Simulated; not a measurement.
CHBClIn$_{2}$ (SMILES Cl[B]([In])[CH][In]) (doublet)

```xyz
6

C    -0.0791    0.9129   -0.5765
B    -0.3635   -0.1651    0.3067
Cl    0.0447   -0.5573    2.0024
In   -1.6250   -1.2319   -1.4657
In    1.1990    2.3728    0.6136
H    -0.3195    1.1707   -1.6142
```

Geometry: B3LYP-D3(BJ)/def2-SVP; core potentials replace the inner electrons of In.

These are results of isolated molecule in a Gaussian basis; Kohn-Sham density functional theory, functional PBE0, not measurements.

Question: What will maps of the electron density, electron localisation function and spin density show?

Answer: C–B (1.42 Å): the density is about 1.7 e/Å³ at the midpoint; the ELF peaks at about 0.90 between the atoms: localised, covalent bonding.
B–Cl (1.79 Å): ρ is about 1.3 e/Å³ halfway; the ELF peaks at about 0.90 between the atoms, as expected for a shared but strongly polarised pair.
C–In (2.28 Å): ρ at the midpoint is about 0.5 e/Å³; the ELF peaks at about 0.85 in the valence shell of C, 0.7 Å from its nucleus, and drops to about 0.20 between the two atoms.
In–B (2.42 Å): ρ is about 0.38 e/Å³ halfway; the ELF peaks at about 0.70 in the valence shell of B, 0.8 Å from its nucleus, and drops to about 0.20 between the two atoms.
The unpaired spin (1 electron) lies mostly on In4 (about 0.4), B2 (about 0.3), C1 (about 0.1), In5 (about 0.1) and Cl3 (about 0.1), in electrons by Hirshfeld's partition.

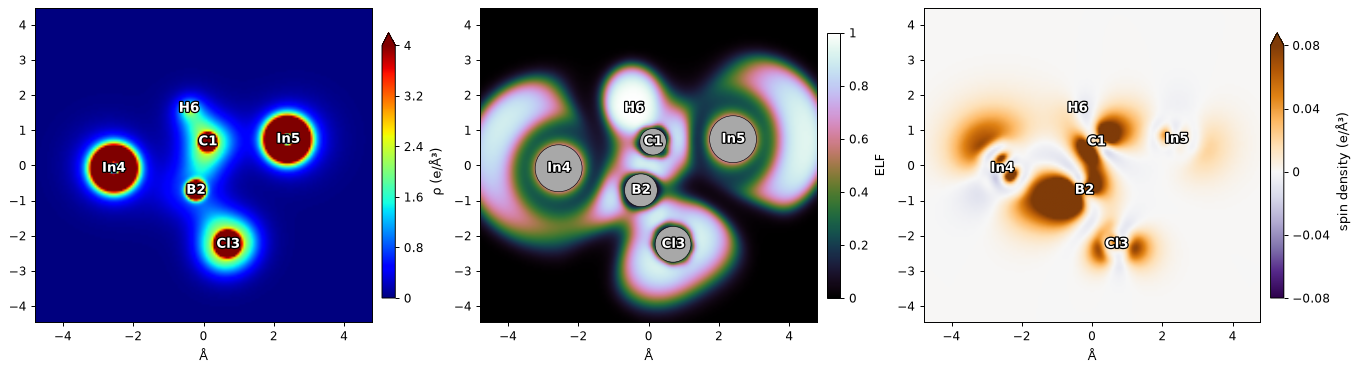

Computed electron density, electron localisation function and spin density on the molecular plane, in this order. Grey discs cover the atomic cores in the ELF map. 

The run behind this (6 atoms in its input) took 25 s (wall time) on 2 threads of Arm Neoverse V1. Command: `dft run input.yaml --threads 2 --pin off --max-ram 4350MiB --events-out events.jsonl --progress --plain --runs-dir runs`. The host was shared with other jobs. The program was a development build.
